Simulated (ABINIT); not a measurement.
**FeCu: hubbard response calculation (part 1 of 3)**

- system: FeCu (2 atoms in the cell)
- method: Kohn-Sham DFT of a periodic cell, RPBE, DFT+U, JTH PAW PBE v2.0, spin-polarised (ABINIT 10.8.3)

The structure was made by swapping elements on the sites of another compound; it need not be a known phase.

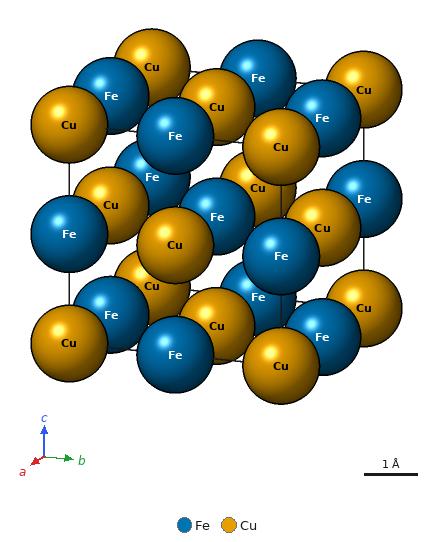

Fig. 1: The structure as given in the input (spheres-only view of the cell 4 times as large as that of the calculation, set on its symmetry axes, seen slightly off an axis). An atom can appear more than once, as a periodic image.

## Summary

| quantity | value |
| --- | --- |
| outcome | converged |
| space group (tolerance 0.01 Å) | Fm-3m (225) |
| electrons treated | 35 |
| free energy | −8765.5060 eV |
| gap on the k-point mesh | none (metallic) |
| net moment of the cell | 2.56 μB |
| pressure | 79.79 GPa |
| largest force (length of the vector) | under 0.001 eV/Å |
| hardware | 1 thread of Intel Xeon (Granite Rapids), 32 GiB of memory available, shared host |
| wall time | 4.7 min |
| peak memory | 0.19 GiB |

## Notes

Points of doubt noted for this run: cell small for linear response; cutoff too low for stress. The cell is under a pressure of 80 GPa at this level, so it is not at its equilibrium volume.

## Input file
```
# Datasets
ndtset 2

# Pseudopotentials
pp_dirpath "./"
pseudos "Fe.GGA_PBE-JTH.xml, Cu.GGA_PBE-JTH.xml"

# Structure
acell 3.0683591046 3.0683591046 3.0683591046 Angstrom
rprim
     0.0000000000     0.7071067812     0.7071067812
     0.7071067812     0.0000000000     0.7071067812
     0.7071067812     0.7071067812     0.0000000000
ntypat 2
znucl 26 29
natom 2
typat 1 2
xred
            1/2            1/2            1/2
            0.0            0.0            0.0

# Plane-wave basis
ecut 22.0
pawecutdg 44.0
pawxcdev 0

# k points
kptopt 2
ngkpt 6 6 6
nshiftk 1
shiftk 0.0 0.0 0.0

# Exchange and correlation
ixc 15

# Bands and occupations
nband 23
occopt 6
tsmear 0.1 eV

# Spin
nsppol 2
spinat
     0.0000000000     0.0000000000     3.0000000000
     0.0000000000     0.0000000000    -0.6000000000
nsym 1

# DFT+U
usepawu 1
lpawu 2 -1
upawu 0.0 0.0 eV
jpawu 0.0 0.0 eV
dmatpuopt 3

# SCF cycle
nstep 120
tolvrs 1.0e-9

# Output
prteig 0
prtebands 0
prtden 0
prtwf 0

# Linear response
irdwfk 1
macro_uj 1
pawujat 1
pawujv1 -0.1 eV
pawujv2 0.1 eV
```

## File gs.abi
```
# Pseudopotentials
pp_dirpath "./"
pseudos "Fe.GGA_PBE-JTH.xml, Cu.GGA_PBE-JTH.xml"

# Structure
acell 3.0683591046 3.0683591046 3.0683591046 Angstrom
rprim
     0.0000000000     0.7071067812     0.7071067812
     0.7071067812     0.0000000000     0.7071067812
     0.7071067812     0.7071067812     0.0000000000
ntypat 2
znucl 26 29
natom 2
typat 1 2
xred
            1/2            1/2            1/2
            0.0            0.0            0.0

# Plane-wave basis
ecut 22.0
pawecutdg 44.0
pawxcdev 0

# k points
kptopt 2
ngkpt 6 6 6
nshiftk 1
shiftk 0.0 0.0 0.0

# Exchange and correlation
ixc 15

# Bands and occupations
nband 23
occopt 6
tsmear 0.1 eV

# Spin
nsppol 2
spinat
     0.0000000000     0.0000000000     3.0000000000
     0.0000000000     0.0000000000    -0.6000000000
nsym 1

# DFT+U
usepawu 1
lpawu 2 -1
upawu 0.0 0.0 eV
jpawu 0.0 0.0 eV
dmatpuopt 3

# SCF cycle
nstep 120
tolvrs 1.0e-9

# Output
prteig 0
prtebands 0
prtden 0
```

Run as:
```bash
abinit gs.abi > log 2>&1
ln -s gso_WFK runi_DS1_WFK
ln -s gso_WFK runi_DS2_WFK
abinit run.abi > log 2>&1
lruj runo_DS1_LRUJ.nc runo_DS2_LRUJ.nc > lruj.log 2>&1
```

## Log
```
.Version 10.8.3 of ABINIT
 DATASET    1 : space group P1 (#  1); Bravais aP (primitive triclinic)
================================================================================
 Values of the parameters that define the memory need for DATASET  1.
     intxc =       0    ionmov =       0      iscf =      17    lmnmax =      18
     lnmax =       6     mgfft =      27  mpssoang =       3    mqgrid =    3001
     natom =       2  nloc_mem =       2    nspden =       2   nspinor =       1
    nsppol =       2      nsym =       1    n1xccc =       1    ntypat =       2
    occopt =       6   xclevel =       2
       mpw =         690          nfft =       19683          nkpt =         112
 PAW method is used; the additional fine FFT grid is defined by:
   mgfftf=        36    nfftf =     46656
================================================================================
================================================================================

 DATASET    2 : space group P1 (#  1); Bravais aP (primitive triclinic)
================================================================================
 Values of the parameters that define the memory need for DATASET  2.
     intxc =       0    ionmov =       0      iscf =      17    lmnmax =      18
     lnmax =       6     mgfft =      27  mpssoang =       3    mqgrid =    3001
     natom =       2  nloc_mem =       2    nspden =       2   nspinor =       1
    nsppol =       2      nsym =       1    n1xccc =       1    ntypat =       2
    occopt =       6   xclevel =       2
       mpw =         690          nfft =       19683          nkpt =         112
 PAW method is used; the additional fine FFT grid is defined by:
   mgfftf=        36    nfftf =     46656
================================================================================
================================================================================

--------------------------------------------------------------------------------
------------- Echo of variables that govern the present computation ------------
--------------------------------------------------------------------------------
 -outvars: echo values of preprocessed input variables --------
            acell      5.7983583636E+00  5.7983583636E+00  5.7983583636E+00 Bohr
              amu      5.58470000E+01  6.35460000E+01
         atvshift1      -0.00367   -0.00367   -0.00367   -0.00367   -0.00367
                        -0.00367   -0.00367   -0.00367   -0.00367   -0.00367
                         0.00000    0.00000    0.00000    0.00000    0.00000
                         0.00000    0.00000    0.00000    0.00000    0.00000
         atvshift2       0.00367    0.00367    0.00367    0.00367    0.00367
                         0.00367    0.00367    0.00367    0.00367    0.00367
                         0.00000    0.00000    0.00000    0.00000    0.00000
                         0.00000    0.00000    0.00000    0.00000    0.00000
           diemix      4.50000000E-01
        dmatpuopt           3
             ecut      2.20000000E+01 Hartree
           irdwfk           1
                       outvar_i_n : Printing only first  50 k-points.
              ixc          15
           jdtset        1    2
                       outvar_i_n : Printing only first  50 k-points.
           kptopt           2
         kptrlatt        6    0    0      0    6    0      0    0    6
          kptrlen      3.47901502E+01
            lpawu           2      -1
         macro_uj        1
            natom           2
            nband          23
        natvshift        5
           ndtset           2
            ngfft          27      27      27
          ngfftdg          36      36      36
             nkpt         112
           nspden           2
           nsppol           2
            nstep         120
             nsym           1
           ntypat           2
                       prtocc : prtvol=0, do not print more k-points.
                       1.000000  1.000000  1.000000  1.000000  1.000000  1.000000
                       1.000000  1.000000  1.000000  1.000000  1.000000  1.000000
                       1.000000  1.000000  1.000000  1.000000  1.000000  1.000000
                       0.000000  0.000000  0.000000  0.000000  0.000000
                       1.000000  1.000000  1.000000  1.000000  1.000000  1.000000
                       1.000000  1.000000  1.000000  1.000000  1.000000  1.000000
                       1.000000  1.000000  1.000000  1.000000  1.000000  1.000000
                       0.000000  0.000000  0.000000  0.000000  0.000000
                       1.000000  1.000000  1.000000  1.000000  1.000000  1.000000
                       1.000000  1.000000  1.000000  1.000000  1.000000  1.000000
                       1.000000  1.000000  1.000000  1.000000  1.000000  1.000000
                       0.000000  0.000000  0.000000  0.000000  0.000000
                       1.000000  1.000000  1.000000  1.000000  1.000000  1.000000
                       1.000000  1.000000  1.000000  1.000000  1.000000  1.000000
                       1.000000  1.000000  1.000000  1.000000  1.000000  1.000000
                       0.000000  0.000000  0.000000  0.000000  0.000000
                       1.000000  1.000000  1.000000  1.000000  1.000000  1.000000
                       1.000000  1.000000  1.000000  1.000000  1.000000  1.000000
                       1.000000  1.000000  1.000000  1.000000  1.000000  1.000000
                       0.000000  0.000000  0.000000  0.000000  0.000000
                       1.000000  1.000000  1.000000  1.000000  1.000000  1.000000
                       1.000000  1.000000  1.000000  1.000000  1.000000  1.000000
                       1.000000  1.000000  1.000000  1.000000  1.000000  1.000000
                       0.000000  0.000000  0.000000  0.000000  0.000000
                       1.000000  1.000000  1.000000  1.000000  1.000000  1.000000
                       1.000000  1.000000  1.000000  1.000000  1.000000  1.000000
                       1.000000  1.000000  1.000000  1.000000  1.000000  1.000000
                       0.000000  0.000000  0.000000  0.000000  0.000000
                       1.000000  1.000000  1.000000  1.000000  1.000000  1.000000
                       1.000000  1.000000  1.000000  1.000000  1.000000  1.000000
                       1.000000  1.000000  1.000000  1.000000  1.000000  1.000000
                       0.000000  0.000000  0.000000  0.000000  0.000000
                       1.000000  1.000000  1.000000  1.000000  1.000000  1.000000
                       1.000000  1.000000  1.000000  1.000000  1.000000  1.000000
                       1.000000  1.000000  1.000000  1.000000  1.000000  1.000000
                       0.000000  0.000000  0.000000  0.000000  0.000000
                       1.000000  1.000000  1.000000  1.000000  1.000000  1.000000
                       1.000000  1.000000  1.000000  1.000000  1.000000  1.000000
                       1.000000  1.000000  1.000000  1.000000  1.000000  1.000000
                       0.000000  0.000000  0.000000  0.000000  0.000000
                       1.000000  1.000000  1.000000  1.000000  1.000000  1.000000
                       1.000000  1.000000  1.000000  1.000000  1.000000  1.000000
                       1.000000  1.000000  1.000000  1.000000  1.000000  1.000000
                       0.000000  0.000000  0.000000  0.000000  0.000000
                       1.000000  1.000000  1.000000  1.000000  1.000000  1.000000
                       1.000000  1.000000  1.000000  1.000000  1.000000  1.000000
                       1.000000  1.000000  1.000000  1.000000  1.000000  1.000000
                       0.000000  0.000000  0.000000  0.000000  0.000000
                       1.000000  1.000000  1.000000  1.000000  1.000000  1.000000
                       1.000000  1.000000  1.000000  1.000000  1.000000  1.000000
                       1.000000  1.000000  1.000000  1.000000  1.000000  1.000000
                       0.000000  0.000000  0.000000  0.000000  0.000000
                       1.000000  1.000000  1.000000  1.000000  1.000000  1.000000
                       1.000000  1.000000  1.000000  1.000000  1.000000  1.000000
                       1.000000  1.000000  1.000000  1.000000  1.000000  1.000000
                       0.000000  0.000000  0.000000  0.000000  0.000000
                       1.000000  1.000000  1.000000  1.000000  1.000000  1.000000
                       1.000000  1.000000  1.000000  1.000000  1.000000  1.000000
                       1.000000  1.000000  1.000000  1.000000  1.000000  1.000000
                       0.000000  0.000000  0.000000  0.000000  0.000000
                       1.000000  1.000000  1.000000  1.000000  1.000000  1.000000
                       1.000000  1.000000  1.000000  1.000000  1.000000  1.000000
                       1.000000  1.000000  1.000000  1.000000  1.000000  1.000000
                       0.000000  0.000000  0.000000  0.000000  0.000000
                       1.000000  1.000000  1.000000  1.000000  1.000000  1.000000
                       1.000000  1.000000  1.000000  1.000000  1.000000  1.000000
                       1.000000  1.000000  1.000000  1.000000  1.000000  1.000000
                       0.000000  0.000000  0.000000  0.000000  0.000000
                       1.000000  1.000000  1.000000  1.000000  1.000000  1.000000
                       1.000000  1.000000  1.000000  1.000000  1.000000  1.000000
                       1.000000  1.000000  1.000000  1.000000  1.000000  1.000000
                       0.000000  0.000000  0.000000  0.000000  0.000000
                       1.000000  1.000000  1.000000  1.000000  1.000000  1.000000
                       1.000000  1.000000  1.000000  1.000000  1.000000  1.000000
                       1.000000  1.000000  1.000000  1.000000  1.000000  1.000000
                       0.000000  0.000000  0.000000  0.000000  0.000000
                       1.000000  1.000000  1.000000  1.000000  1.000000  1.000000
                       1.000000  1.000000  1.000000  1.000000  1.000000  1.000000
                       1.000000  1.000000  1.000000  1.000000  1.000000  1.000000
                       0.000000  0.000000  0.000000  0.000000  0.000000
                       1.000000  1.000000  1.000000  1.000000  1.000000  1.000000
                       1.000000  1.000000  1.000000  1.000000  1.000000  1.000000
                       1.000000  1.000000  1.000000  1.000000  1.000000  1.000000
                       0.000000  0.000000  0.000000  0.000000  0.000000
                       1.000000  1.000000  1.000000  1.000000  1.000000  1.000000
                       1.000000  1.000000  1.000000  1.000000  1.000000  1.000000
                       1.000000  1.000000  1.000000  1.000000  1.000000  1.000000
                       0.000000  0.000000  0.000000  0.000000  0.000000
                       1.000000  1.000000  1.000000  1.000000  1.000000  1.000000
                       1.000000  1.000000  1.000000  1.000000  1.000000  1.000000
                       1.000000  1.000000  1.000000  1.000000  1.000000  1.000000
                       0.000000  0.000000  0.000000  0.000000  0.000000
                       1.000000  1.000000  1.000000  1.000000  1.000000  1.000000
                       1.000000  1.000000  1.000000  1.000000  1.000000  1.000000
                       1.000000  1.000000  1.000000  1.000000  1.000000  1.000000
                       0.000000  0.000000  0.000000  0.000000  0.000000
                       1.000000  1.000000  1.000000  1.000000  1.000000  1.000000
                       1.000000  1.000000  1.000000  1.000000  1.000000  1.000000
                       1.000000  1.000000  1.000000  1.000000  1.000000  1.000000
                       0.000000  0.000000  0.000000  0.000000  0.000000
                       1.000000  1.000000  1.000000  1.000000  1.000000  1.000000
                       1.000000  1.000000  1.000000  1.000000  1.000000  1.000000
                       1.000000  1.000000  1.000000  1.000000  1.000000  1.000000
                       0.000000  0.000000  0.000000  0.000000  0.000000
                       1.000000  1.000000  1.000000  1.000000  1.000000  1.000000
                       1.000000  1.000000  1.000000  1.000000  1.000000  1.000000
                       1.000000  1.000000  1.000000  1.000000  1.000000  1.000000
                       0.000000  0.000000  0.000000  0.000000  0.000000
                       1.000000  1.000000  1.000000  1.000000  1.000000  1.000000
                       1.000000  1.000000  1.000000  1.000000  1.000000  1.000000
                       1.000000  1.000000  1.000000  1.000000  1.000000  1.000000
                       0.000000  0.000000  0.000000  0.000000  0.000000
                       1.000000  1.000000  1.000000  1.000000  1.000000  1.000000
                       1.000000  1.000000  1.000000  1.000000  1.000000  1.000000
                       1.000000  1.000000  1.000000  1.000000  1.000000  1.000000
                       0.000000  0.000000  0.000000  0.000000  0.000000
                       1.000000  1.000000  1.000000  1.000000  1.000000  1.000000
                       1.000000  1.000000  1.000000  1.000000  1.000000  1.000000
                       1.000000  1.000000  1.000000  1.000000  1.000000  1.000000
                       0.000000  0.000000  0.000000  0.000000  0.000000
                       1.000000  1.000000  1.000000  1.000000  1.000000  1.000000
                       1.000000  1.000000  1.000000  1.000000  1.000000  1.000000
                       1.000000  1.000000  1.000000  1.000000  1.000000  1.000000
                       0.000000  0.000000  0.000000  0.000000  0.000000
                       1.000000  1.000000  1.000000  1.000000  1.000000  1.000000
                       1.000000  1.000000  1.000000  1.000000  1.000000  1.000000
                       1.000000  1.000000  1.000000  1.000000  1.000000  1.000000
                       0.000000  0.000000  0.000000  0.000000  0.000000
                       1.000000  1.000000  1.000000  1.000000  1.000000  1.000000
                       1.000000  1.000000  1.000000  1.000000  1.000000  1.000000
                       1.000000  1.000000  1.000000  1.000000  1.000000  1.000000
                       0.000000  0.000000  0.000000  0.000000  0.000000
                       1.000000  1.000000  1.000000  1.000000  1.000000  1.000000
                       1.000000  1.000000  1.000000  1.000000  1.000000  1.000000
                       1.000000  1.000000  1.000000  1.000000  1.000000  1.000000
                       0.000000  0.000000  0.000000  0.000000  0.000000
                       1.000000  1.000000  1.000000  1.000000  1.000000  1.000000
                       1.000000  1.000000  1.000000  1.000000  1.000000  1.000000
```
